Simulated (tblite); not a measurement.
# Geometry relaxation of C₄H₆F₂O₂

System: C₄H₆F₂O₂ (5,5-difluoro-1,3-dioxane), SMILES FC1(F)COCOC1.
Method: GFN2-xTB geometry optimisation, gas phase (tblite 0.8.0).

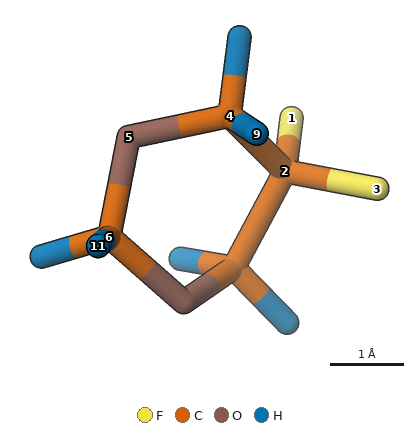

Figure 1. The structure as given in the input (stick view, seen at a tilt; atoms are numbered from 1 in the order of the input). Bond lengths as drawn: C–C 1.52 to 1.53 Å, C–F 1.34 to 1.36 Å, C–H 1.09 to 1.11 Å and C–O 1.42 to 1.43 Å.

The input
```
{"job": {"xc": "GFN2-xTB", "basis": "xTB", "kind": "relax"}, "charge": 0, "multiplicity": 1}
F     -2.168200     0.576700    -0.666900
C     -1.174400     0.221100     0.158700
F     -1.696100     0.136100     1.416700
C     -0.608800    -1.135200    -0.241000
O      0.477600    -0.991700    -1.144700
C      1.568000    -0.292600    -0.563700
O      1.206400     0.680200     0.415000
C     -0.059600     1.271800     0.130600
H     -0.253800    -1.706100     0.644200
H     -1.385700    -1.742200    -0.719200
H      2.239200    -1.019600    -0.089900
H      2.127000     0.203200    -1.358600
H     -0.259900     2.045300     0.883600
H     -0.012300     1.752600    -0.857800
```

The first line tells a small driver script what to run in tblite; the rest is the geometry in Å.

Run on 1 CPU thread, shared host.

Run as:
```bash
OMP_NUM_THREADS=1 python <driver script> task.json out
```

Output
```
step      E/eV     max force
  0    -795.09364    1.125
  1    -795.14887    0.431
  2    -795.17182    0.300
  3    -795.18685    0.287
  4    -795.19717    0.245
  5    -795.20112    0.130
  6    -795.20378    0.138
  7    -795.20588    0.114
  8    -795.20699    0.070
  9    -795.20735    0.039
 10    -795.20735    0.039
 11    -795.20746    0.031
 12    -795.20776    0.019
 13    -795.20780    0.018
 14    -795.20792    0.017
 15    -795.20795    0.015
 16    -795.20798    0.009
 17    -795.20799    0.008
 18    -795.20800    0.006
 19    -795.20800    0.006
 20    -795.20800    0.004
```

Trajectory as extended XYZ (Å, eV, eV/Å), 12 frames, from step=0 to step=20
```
14
Properties=species:S:1:pos:R:3:forces:R:3 step=0 energy=-795.09364
F    -2.1682    0.5767   -0.6669   -0.6190   0.2140  -0.1350
C    -1.1744    0.2211    0.1587    0.8910  -0.1520   0.3540
F    -1.6961    0.1361    1.4167   -0.2890   0.0810  -0.1000
C    -0.6088   -1.1352   -0.2410    0.6600  -0.9110   0.0020
O     0.4776   -0.9917   -1.1447   -0.1610   0.6480   0.2740
C     1.5680   -0.2926   -0.5637   -0.4050   0.0670   0.3370
O     1.2064    0.6802    0.4150   -0.6280  -0.5240  -0.3230
C    -0.0596    1.2718    0.1306    0.7020   0.2250  -0.0530
H    -0.2538   -1.7061    0.6442   -0.2210   0.4190  -0.0460
H    -1.3857   -1.7422   -0.7192    0.1860   0.1650  -0.1890
H     2.2392   -1.0196   -0.0899    0.0050   0.0890   0.3560
H     2.1270    0.2032   -1.3586   -0.1250   0.0250  -0.4250
H    -0.2599    2.0453    0.8836    0.2150  -0.2430  -0.0360
H    -0.0123    1.7526   -0.8578   -0.2120  -0.1030  -0.0170
14
Properties=species:S:1:pos:R:3:forces:R:3 step=1 energy=-795.14887
F    -2.1771    0.5797   -0.6689   -0.0670   0.0200   0.1950
C    -1.1617    0.2189    0.1637    0.2080  -0.0960   0.0370
F    -1.7002    0.1373    1.4153   -0.1530   0.0770  -0.1690
C    -0.5994   -1.1482   -0.2409    0.2620  -0.2310  -0.0420
O     0.4753   -0.9825   -1.1408   -0.0580   0.4070   0.0160
C     1.5622   -0.2917   -0.5589   -0.0900   0.0560   0.0300
O     1.1974    0.6727    0.4104   -0.2260  -0.3660   0.0190
C    -0.0496    1.2750    0.1298    0.2540   0.0340  -0.1070
H    -0.2570   -1.7001    0.6435   -0.0580   0.1510   0.2010
H    -1.3830   -1.7399   -0.7219    0.1650   0.0900  -0.2020
H     2.2392   -1.0183   -0.0848   -0.0600   0.1390   0.3150
H     2.1252    0.2036   -1.3647   -0.2370  -0.0800  -0.2220
H    -0.2569    2.0418    0.8830    0.2340  -0.1560   0.0250
H    -0.0153    1.7511   -0.8581   -0.1730  -0.0450  -0.0950
14
Properties=species:S:1:pos:R:3:forces:R:3 step=3 energy=-795.18685
F    -2.1812    0.5808   -0.6585    0.1440  -0.0650   0.1480
C    -1.1501    0.2140    0.1658   -0.2080   0.0280  -0.0960
F    -1.7087    0.1415    1.4063   -0.0110   0.0250  -0.0400
C    -0.5863   -1.1592   -0.2422   -0.1140   0.2610   0.0370
O     0.4723   -0.9606   -1.1419    0.0120   0.0050  -0.1720
C     1.5581   -0.2896   -0.5570    0.1170  -0.0300  -0.0870
O     1.1862    0.6530    0.4129    0.1180  -0.0260   0.1960
C    -0.0377    1.2754    0.1244   -0.1750  -0.1480  -0.0260
H    -0.2598   -1.6917    0.6553    0.0630  -0.0070   0.1610
H    -1.3727   -1.7350   -0.7341    0.1540   0.0000  -0.1570
H     2.2352   -1.0097   -0.0668   -0.0820   0.1150   0.1570
H     2.1114    0.1992   -1.3778   -0.1760  -0.0630  -0.0640
H    -0.2425    2.0327    0.8845    0.2070  -0.0650   0.0380
H    -0.0249    1.7486   -0.8642   -0.0490  -0.0310  -0.0940
14
Properties=species:S:1:pos:R:3:forces:R:3 step=5 energy=-795.20112
F    -2.1798    0.5793   -0.6493   -0.0400   0.0010  -0.0840
C    -1.1518    0.2131    0.1642   -0.1080   0.0400   0.0190
F    -1.7140    0.1446    1.4016    0.0040  -0.0110   0.0920
C    -0.5837   -1.1551   -0.2409   -0.0610   0.0920   0.0110
O     0.4708   -0.9496   -1.1482    0.0010  -0.0930   0.0430
C     1.5596   -0.2898   -0.5585   -0.0050  -0.0070  -0.0020
O     1.1843    0.6423    0.4207    0.0270   0.0790  -0.0430
C    -0.0380    1.2694    0.1213   -0.0510  -0.0460   0.0330
H    -0.2587   -1.6859    0.6662    0.0350   0.0610  -0.0640
H    -1.3593   -1.7324   -0.7478    0.1080  -0.0220  -0.0690
H     2.2297   -1.0005   -0.0503   -0.0150   0.0080   0.0310
H     2.0970    0.1949   -1.3883   -0.0300   0.0060  -0.0160
H    -0.2249    2.0246    0.8867    0.1130  -0.0200   0.0190
H    -0.0318    1.7446   -0.8706    0.0220  -0.0890   0.0290
14
Properties=species:S:1:pos:R:3:forces:R:3 step=7 energy=-795.20588
F    -2.1822    0.5791   -0.6517   -0.0920   0.0330  -0.0590
C    -1.1592    0.2153    0.1651    0.0230  -0.0010   0.0540
F    -1.7157    0.1450    1.4059   -0.0290  -0.0020   0.0350
C    -0.5865   -1.1483   -0.2401    0.0320  -0.0780  -0.0220
O     0.4705   -0.9518   -1.1470    0.0110  -0.0080   0.0910
C     1.5597   -0.2903   -0.5591   -0.0410   0.0090   0.0280
O     1.1852    0.6437    0.4200   -0.0390   0.0130  -0.1000
C    -0.0411    1.2649    0.1224    0.0490   0.0460   0.0210
H    -0.2562   -1.6798    0.6656   -0.0090   0.0700  -0.0590
H    -1.3481   -1.7331   -0.7568    0.0200  -0.0260  -0.0280
H     2.2271   -0.9970   -0.0431    0.0170  -0.0140  -0.0150
H     2.0904    0.1938   -1.3926    0.0190   0.0050  -0.0020
H    -0.2118    2.0209    0.8889    0.0370   0.0200   0.0270
H    -0.0326    1.7372   -0.8708    0.0020  -0.0660   0.0300
14
Properties=species:S:1:pos:R:3:forces:R:3 step=9 energy=-795.20735
F    -2.1860    0.5801   -0.6541   -0.0130   0.0120   0.0290
C    -1.1622    0.2161    0.1670    0.0070  -0.0060  -0.0010
F    -1.7176    0.1451    1.4086   -0.0280   0.0000  -0.0190
C    -0.5871   -1.1479   -0.2407    0.0030  -0.0230  -0.0140
O     0.4712   -0.9534   -1.1437    0.0110   0.0030  -0.0010
C     1.5588   -0.2902   -0.5586    0.0070   0.0010   0.0020
O     1.1848    0.6452    0.4164    0.0020   0.0020  -0.0040
C    -0.0413    1.2648    0.1238    0.0030   0.0190   0.0100
H    -0.2555   -1.6750    0.6637   -0.0100   0.0150   0.0160
H    -1.3432   -1.7349   -0.7616   -0.0130  -0.0270  -0.0130
H     2.2268   -0.9961   -0.0413    0.0190  -0.0030  -0.0200
H     2.0887    0.1933   -1.3939    0.0190  -0.0110   0.0060
H    -0.2052    2.0208    0.8912    0.0110   0.0310   0.0210
H    -0.0330    1.7318   -0.8700   -0.0170  -0.0150  -0.0110
14
Properties=species:S:1:pos:R:3:forces:R:3 step=10 energy=-795.20735
F    -2.1860    0.5801   -0.6541   -0.0130   0.0120   0.0290
C    -1.1622    0.2161    0.1670    0.0070  -0.0060  -0.0010
F    -1.7176    0.1451    1.4086   -0.0280   0.0000  -0.0190
C    -0.5871   -1.1479   -0.2407    0.0030  -0.0230  -0.0140
O     0.4712   -0.9534   -1.1437    0.0110   0.0030  -0.0010
C     1.5588   -0.2902   -0.5586    0.0070   0.0010   0.0020
O     1.1848    0.6452    0.4164    0.0020   0.0020  -0.0040
C    -0.0413    1.2648    0.1238    0.0030   0.0190   0.0100
H    -0.2555   -1.6750    0.6637   -0.0100   0.0150   0.0160
H    -1.3432   -1.7349   -0.7616   -0.0130  -0.0270  -0.0130
H     2.2268   -0.9961   -0.0413    0.0190  -0.0030  -0.0200
H     2.0887    0.1933   -1.3939    0.0190  -0.0110   0.0060
H    -0.2052    2.0208    0.8912    0.0110   0.0310   0.0210
H    -0.0330    1.7318   -0.8700   -0.0170  -0.0150  -0.0110
14
Properties=species:S:1:pos:R:3:forces:R:3 step=12 energy=-795.20776
F    -2.1871    0.5813   -0.6516   -0.0040   0.0110  -0.0020
C    -1.1618    0.2158    0.1669   -0.0130   0.0070   0.0020
F    -1.7201    0.1449    1.4070   -0.0080  -0.0130   0.0050
C    -0.5871   -1.1495   -0.2419   -0.0090   0.0170   0.0030
O     0.4721   -0.9535   -1.1439   -0.0030  -0.0110   0.0010
C     1.5595   -0.2901   -0.5585    0.0030  -0.0010  -0.0020
O     1.1852    0.6456    0.4162    0.0060   0.0080   0.0020
C    -0.0412    1.2662    0.1248   -0.0050  -0.0110   0.0030
H    -0.2565   -1.6737    0.6650   -0.0090   0.0070  -0.0040
H    -1.3441   -1.7373   -0.7627    0.0160  -0.0050   0.0010
H     2.2287   -0.9964   -0.0432    0.0100   0.0000  -0.0040
H     2.0906    0.1923   -1.3934    0.0120  -0.0010  -0.0020
H    -0.2041    2.0235    0.8929    0.0120  -0.0020  -0.0120
H    -0.0346    1.7304   -0.8708   -0.0110  -0.0070   0.0080
14
Properties=species:S:1:pos:R:3:forces:R:3 step=14 energy=-795.20792
F    -2.1882    0.5831   -0.6505   -0.0010   0.0120  -0.0090
C    -1.1629    0.2162    0.1672   -0.0070  -0.0010   0.0050
F    -1.7223    0.1434    1.4067   -0.0010  -0.0100   0.0090
C    -0.5879   -1.1487   -0.2423    0.0040   0.0050   0.0020
O     0.4724   -0.9543   -1.1437    0.0040   0.0080   0.0120
C     1.5602   -0.2901   -0.5586    0.0040  -0.0020  -0.0020
O     1.1859    0.6464    0.4160   -0.0020  -0.0100  -0.0130
C    -0.0415    1.2659    0.1256    0.0020  -0.0080  -0.0030
H    -0.2579   -1.6722    0.6653   -0.0060   0.0050  -0.0010
H    -1.3429   -1.7390   -0.7632    0.0090   0.0060   0.0020
H     2.2306   -0.9964   -0.0446   -0.0010   0.0040   0.0040
H     2.0928    0.1917   -1.3933   -0.0040   0.0000  -0.0010
H    -0.2023    2.0247    0.8925    0.0040  -0.0070  -0.0080
H    -0.0367    1.7289   -0.8705   -0.0050  -0.0030   0.0040
14
Properties=species:S:1:pos:R:3:forces:R:3 step=16 energy=-795.20798
F    -2.1886    0.5845   -0.6506    0.0030   0.0060   0.0010
C    -1.1638    0.2164    0.1675    0.0010  -0.0030   0.0010
F    -1.7232    0.1422    1.4071   -0.0010  -0.0040   0.0000
C    -0.5881   -1.1480   -0.2422    0.0050  -0.0030   0.0000
O     0.4727   -0.9544   -1.1431    0.0030   0.0080   0.0000
C     1.5607   -0.2902   -0.5588    0.0030  -0.0010  -0.0010
O     1.1861    0.6462    0.4155   -0.0030  -0.0070  -0.0020
C    -0.0416    1.2652    0.1257    0.0000  -0.0010  -0.0030
H    -0.2588   -1.6714    0.6654   -0.0010   0.0030   0.0080
H    -1.3418   -1.7393   -0.7633   -0.0010   0.0050  -0.0030
H     2.2313   -0.9963   -0.0448   -0.0010   0.0010   0.0060
H     2.0935    0.1916   -1.3934   -0.0060   0.0000  -0.0040
H    -0.2013    2.0247    0.8918    0.0010  -0.0030   0.0020
H    -0.0378    1.7283   -0.8701   -0.0030  -0.0020  -0.0050
14
Properties=species:S:1:pos:R:3:forces:R:3 step=18 energy=-795.20800
F    -2.1885    0.5852   -0.6506    0.0030   0.0010   0.0040
C    -1.1641    0.2163    0.1677    0.0030   0.0000  -0.0010
F    -1.7234    0.1416    1.4073   -0.0010  -0.0010  -0.0040
C    -0.5879   -1.1479   -0.2421   -0.0010  -0.0010   0.0000
O     0.4729   -0.9539   -1.1429   -0.0020  -0.0020  -0.0050
C     1.5610   -0.2903   -0.5589   -0.0010   0.0010   0.0000
O     1.1860    0.6458    0.4152    0.0000   0.0030   0.0050
C    -0.0417    1.2649    0.1256   -0.0010   0.0010   0.0000
H    -0.2591   -1.6710    0.6658    0.0010   0.0010   0.0050
H    -1.3414   -1.7390   -0.7635   -0.0010   0.0020  -0.0030
H     2.2315   -0.9961   -0.0445    0.0010   0.0000   0.0030
H     2.0933    0.1915   -1.3937   -0.0010   0.0000  -0.0040
H    -0.2010    2.0244    0.8917    0.0010  -0.0020   0.0020
H    -0.0382    1.7280   -0.8703   -0.0020  -0.0030  -0.0040
14
Properties=species:S:1:pos:R:3:forces:R:3 step=20 energy=-795.20800
F    -2.1883    0.5856   -0.6504    0.0010   0.0000   0.0010
C    -1.1640    0.2162    0.1677    0.0010   0.0010   0.0000
F    -1.7236    0.1413    1.4071    0.0010  -0.0010  -0.0010
C    -0.5878   -1.1479   -0.2421   -0.0010   0.0010   0.0000
O     0.4729   -0.9539   -1.1430    0.0000  -0.0040   0.0010
C     1.5611   -0.2903   -0.5589   -0.0020   0.0010   0.0000
O     1.1859    0.6457    0.4153    0.0010   0.0020   0.0010
C    -0.0417    1.2649    0.1255    0.0010   0.0000   0.0010
H    -0.2592   -1.6708    0.6663    0.0010   0.0010  -0.0010
H    -1.3414   -1.7388   -0.7637    0.0000   0.0010  -0.0010
H     2.2316   -0.9961   -0.0442   -0.0010   0.0010   0.0000
H     2.0931    0.1915   -1.3939   -0.0010   0.0000   0.0000
H    -0.2008    2.0243    0.8918    0.0000  -0.0010   0.0010
H    -0.0385    1.7277   -0.8706    0.0000  -0.0030   0.0000
```

Summary

| quantity | value |
| --- | --- |
| outcome | converged |
| total energy | −795.2080 eV |
| peak memory | 0.19 GiB |

The GFN2-xTB geometry optimisation behind this (14 atoms in its input) needed 0.08 s of wall time on one thread of AMD EPYC 9R14. The machine was shared with other jobs.
